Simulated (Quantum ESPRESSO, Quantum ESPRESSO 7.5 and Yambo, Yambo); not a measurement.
**Excitons of SnI2 (1T monolayer) on ever denser meshes**

Wanted: excitons and ε₂ of SnI2 (1T monolayer), with cost.

Calculated with Quantum ESPRESSO 7.5 and Yambo 5.3.0; PBE and many-body steps on it, plane waves.

**1. Starting point**

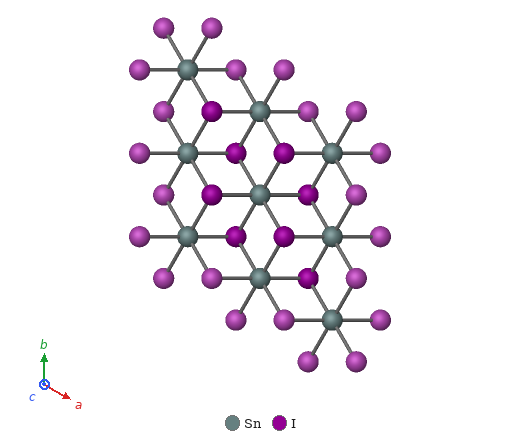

The cell as given, from above (tin teal, iodine purple). 2×2×1 cells are drawn. Some periodic images of atoms are drawn too.

The cell holds 3 atoms: 1 Sn and 2 I. Its edges and angles: a = 4.579 Å, b = 4.579 Å, c = 16.000 Å, α = 90.0°, β = 90.0°, γ = 120.0°. Vacuum lies along c.

The structure was relaxed with PBE. The runs that relaxed it are not among those shown. Spin-orbit coupling is left out unless a step names it.

**2. Empty states on the mesh, 6×6×1 mesh, 172 bands**

This step: Quantum ESPRESSO 7.5; DFT, PBE, plane waves, norm-conserving pseudopotentials.

The sums over transitions need many empty states on a uniform mesh; this step solves for them.

File pw.in:

```
&control
  calculation = 'nscf'
  prefix = 'x'
  outdir = 'o'
  pseudo_dir = 'pseudo'
/
&system
  ibrav = 0
  nat = 3
  ntyp = 2
  ecutwfc = 84.0
  nbnd = 172
  force_symmorphic = .true.
/
&electrons
  conv_thr = 1e-9
  electron_maxstep = 80
  diago_full_acc = .true.
  diago_thr_init = 5e-6
/
ATOMIC_SPECIES
  Sn 118.71 Sn.upf
  I 126.9 I.upf
CELL_PARAMETERS angstrom
  4.5785710150 0.0000000003 0.0000000000
  -2.2892855077 3.9651588119 0.0000000000
  0.0000000000 0.0000000000 16.0000000000
ATOMIC_POSITIONS crystal
  Sn 0.0000000000 0.0000000000 0.5000000000
  I 0.3333333333 0.6666666667 0.6153960263
  I 0.6666666667 0.3333333333 0.3846039737
K_POINTS automatic
  6 6 1 0 0 0
```

Command:

```
$ OMP_NUM_THREADS=1 mpirun -n 8 pw.x -nk 4 -in pw.in > pw.out
```

The log of the run:

```text
Program PWSCF v.7.5 starts

     This program is part of the open-source Quantum ESPRESSO suite
     for quantum simulation of materials; please cite
         "P. Giannozzi et al., J. Phys.:Condens. Matter 21 395502 (2009);
         "P. Giannozzi et al., J. Phys.:Condens. Matter 29 465901 (2017);
         "P. Giannozzi et al., J. Chem. Phys. 152 154105 (2020);
     in publications or presentations arising from this work. More details at

     Atomic positions and unit cell read from directory:
     o/x.save/

     Message from routine setup:
[...]
15.6135  15.7758  16.3381  16.5247  16.6922  17.0156  17.0632  17.4949
     [... 10 further rows ...]
    32.8134  32.9962  33.0787  33.4589  33.5949  33.5997  33.9934  34.1448
    34.2204  34.3534  34.6955  34.8221

          k = 0.0000-0.5774 0.0000 ( 25470 PWs)   bands (ev):

     [... further k-points ...]

     highest occupied, lowest unoccupied level (ev):    -0.8215    1.2571

     XML data file, pseudopotentials, collected wavefunctions

=------------------------------------------------------------------------------=
   JOB DONE.
=------------------------------------------------------------------------------=
```

The job ended after 77 s (8 MPI ranks of Arm Neoverse V2, shared host; peak memory 2.1 GiB; 10 min of CPU time).

Numbers from this step:

| Quantity | Value |
| --- | --- |
| gap | 2.079 eV |
| k of the valence top | 0.1667, 0.1667, 0 |
| k of the conduction bottom | 0, 0, 0 |
| least direct gap | 2.441 eV |
| k points computed | 7 |
| lowest point of the top converged band, above the valence top | 34.80 eV |

On this mesh the gap is 2.079 eV.

The density comes from a self-consistent run that is not shown.

**3. Conversion and set-up**

This step: Yambo 5.3.0; conversion and set-up on PBE, plane waves, norm-conserving pseudopotentials.

The states are converted to the many-body program's format and the q mesh is built.

Command:

```
$ (cd o/x.save; p2y > p2y.log; mv SAVE ../..); yambo > setup.log
```

The log of the run:

```text
 Yambo, version 5.3.0

 [02] CORE Variables Setup
 =========================

  [02.01] Unit cells
  ==================

  Cell kind             :  HCP
  Atoms in the cell     :  Sn  I
  number of Sn atoms    :  1
  number of I  atoms    :  2

  List of atomic masses
  Mass of Sn    :  118.7100
  Mass of I     :  126.9000

  List of atomic coordinates    : [cc]
  Sn1       :   0.00000   0.00000  15.11781  order 1
  I1       : -0.68458E-09   4.9954       18.607      order 2
  I2       :   4.32612   2.49769  11.62874  order 3

[...]
BZ  Q-points                                      :   36

 K/Q-points units:
 rlu = crystal or reduced units; cc = cartesian coordinates; iku = interal k-units

 Q [1]          [rlu]:  0.000000  0.000000  0.000000
 Q [2]          [rlu]: -0.12891E-16  0.16667       0.0000
 Q [3]          [rlu]: -0.25783E-16  0.33333       0.0000
 Q [4]          [rlu]:  0.38674E-16 -0.50000       0.0000
 Q [5]          [rlu]:  0.166667  0.166667  0.000000
 Q [6]          [rlu]:  0.166667  0.333333  0.000000
 Q [7]          [rlu]:  0.333333  0.333333  0.000000

  [03.01] X indexes
  =================

   [03.01.01] Sigma indexes
   ========================

 [06] Game Over & Game summary
```

**4. Screening and self-energy, 6×6×1 mesh, 172 bands, screening to 108.8 eV**

Now the one-shot GW correction: screening in the RPA, then the self-energy of the levels asked for.

This step: G0W0 on PBE, plane waves, norm-conserving pseudopotentials.

File gw1.in:

```
HF_and_locXC
gw0
dyson
ppa
em1d
rim_cut
rim_w
RandQpts= 3000000
RandGvec= 100 RL
CUTGeo= "slab z"
RandGvecW= 9 RL
EXXRLvcs= 84 Ry
VXCRLvcs= 336 Ry
Chimod= "HARTREE"
% BndsRnXp
 1 | 172 |
%
NGsBlkXp= 8 Ry
% LongDrXp
 1 | 1 | 0 |
%
% GbndRnge
 1 | 172 |
%
DysSolver= "n"
ExtendOut
PPAPntXp= 27.21138 eV
% QPkrange
 5 | 5 | 35 | 38 |
 1 | 1 | 35 | 38 |
%
```

Command:

```
$ OMP_NUM_THREADS=2 mpirun -n 4 yambo -F gw1.in -J gw1 -C gw1 > gw1.log
```

The log of the run:

```text
 Yambo, version 5.3.0

 [02] CORE Variables Setup
 =========================

  [... cell, symmetries and grids as in the set-up ...]

  [02.05] Energies & Occupations
  ==============================

  [X] === General ===
  [X] Electronic Temperature                        :  0.000000  0.000000 [eV K]
  [X] Bosonic    Temperature                        :  0.000000  0.000000 [eV K]
  [X] Finite Temperature mode                       : no
  [X] El. density                                   :  0.24787E+24 [cm-3]
[...]
QP @ state[ 1 ] b range                          :   35   38
  QP @ state[ 2 ] K range                          :   5   5
  QP @ state[ 2 ] b range                          :   35   38
  GF energies kind                                 : Perdew, Burke & Ernzerhof(X)+Perdew, Burke & Ernzerhof(C)
  GF WF`s kind                                     : Perdew, Burke & Ernzerhof(X)+Perdew, Burke & Ernzerhof(C)
  Xs energies kind                                 : Perdew, Burke & Ernzerhof(X)+Perdew, Burke & Ernzerhof(C)
  Xs WF`s kind                                     : Perdew, Burke & Ernzerhof(X)+Perdew, Burke & Ernzerhof(C)

 [14] Game Over & Game summary
```

Numbers from this step:

- G0W0 gap on the points computed: 3.358 eV
- starting gap on the mesh: 2.079 eV
- k of the valence top: 0.1667, 0.1667, 0
- k of the conduction bottom: 0, 0, 0
- least direct G0W0 gap on the computed points: 3.780 eV

The gap on the mesh goes from 2.08 eV to 3.36 eV, a correction of +1.28 eV.

The gap opens by 1.279 eV; the next steps shift the empty bands rigidly by 1.339 eV, the correction at the start's least direct gap.

**5. Empty states on the mesh, 6×6×1 mesh, 70 bands**

This step: Quantum ESPRESSO 7.5; DFT, PBE, plane waves, norm-conserving pseudopotentials.

pw.in, as its differences from that of step 2:

```diff
@@ -11,3 +11,3 @@
   ecutwfc = 84.0
-  nbnd = 172
+  nbnd = 70
   force_symmorphic = .true.
```

Command:

```
$ OMP_NUM_THREADS=1 mpirun -n 8 pw.x -nk 4 -in pw.in > pw.out
```

The log of the run:

```text
[banner, memory and clock lines left out]
Program PWSCF v.7.5 starts

     Atomic positions and unit cell read from directory:
     o/x.save/

     Message from routine setup:
     using ibrav=0 with symmetry is DISCOURAGED, use correct ibrav instead

     bravais-lattice index     =            0
     lattice parameter (alat)  =       8.6522  a.u.
     unit-cell volume          =    1960.2304 (a.u.)^3
     number of atoms/cell      =            3
     number of atomic types    =            2
     number of electrons       =        72.00
[...]
14.0769  14.2291  14.3159  14.3960  14.7431  15.4065

          k =-0.0000 0.3849 0.0000 ( 25478 PWs)   bands (ev):

  -175.2410-175.2410-129.7095-122.1703-122.1703-122.1695-122.1695-122.1695
[...]
8.9535   9.2001   9.7351  10.0545  10.2201  10.5271  11.0085  11.2180
    11.5990  12.0669  12.2474  12.7315  12.8646  13.0085  13.3677  13.4104
    13.4894  13.5552  13.7704  13.7820  14.0587  14.6619

          k = 0.0000-0.5774 0.0000 ( 25470 PWs)   bands (ev):

     [... further k-points ...]

     highest occupied, lowest unoccupied level (ev):    -0.8215    1.2571

     XML data file, pseudopotentials, collected wavefunctions
```

It took 15 s on 8 MPI ranks; peak memory 1.2 GiB.

Numbers from this step:

```
gap                                                           : 2.079 eV
k of the valence top                                          : 0.1667, 0.1667, 0
k of the conduction bottom                                    : 0, 0, 0
least direct gap                                              : 2.441 eV
k points computed                                             : 7
lowest point of the top converged band, above the valence top : 15.48 eV
```

On this mesh the gap is 2.079 eV.

**6. Conversion and set-up**

This step: Yambo 5.3.0; conversion and set-up on PBE, plane waves, norm-conserving pseudopotentials.

Command:

```
$ (cd o/x.save; p2y > p2y.log; mv SAVE ../..); yambo > setup.log
```

The log of the run:

```text
 Yambo, version 5.3.0

 [02] CORE Variables Setup
 =========================

  [02.01] Unit cells
  ==================

  Cell kind             :  HCP
  Atoms in the cell     :  Sn  I
  number of Sn atoms    :  1
  number of I  atoms    :  2

  List of atomic masses
  Mass of Sn    :  118.7100
  Mass of I     :  126.9000

  List of atomic coordinates    : [cc]
  Sn1       :   0.00000   0.00000  15.11781  order 1
  I1       : -0.68458E-09   4.9954       18.607      order 2
  I2       :   4.32612   2.49769  11.62874  order 3

[...]
BZ  Q-points                                      :   36

 K/Q-points units:
 rlu = crystal or reduced units; cc = cartesian coordinates; iku = interal k-units

 Q [1]          [rlu]:  0.000000  0.000000  0.000000
 Q [2]          [rlu]: -0.12891E-16  0.16667       0.0000
 Q [3]          [rlu]: -0.25783E-16  0.33333       0.0000
 Q [4]          [rlu]:  0.38674E-16 -0.50000       0.0000
 Q [5]          [rlu]:  0.166667  0.166667  0.000000
 Q [6]          [rlu]:  0.166667  0.333333  0.000000
 Q [7]          [rlu]:  0.333333  0.333333  0.000000

  [03.01] X indexes
  =================

   [03.01.01] Sigma indexes
   ========================

 [06] Game Over & Game summary
```

[end of part 1 of 4]

[Paths, hosts, dates, memory and timing lines, banners, echoed tables and standing remarks are left out of the program output.]

[Logs are printed without paths, hosts, clocks, repeated set-up lines and the standing remarks that a program may print on its own settings, such as how far it seeks lower states.]

[Runs of the session that timed out or met a known fault of the program may be left out.]

[Hosts, paths, dates, database ids (printed as entryN), source tags and the programs' standing remarks are cut or masked in the printed files.]
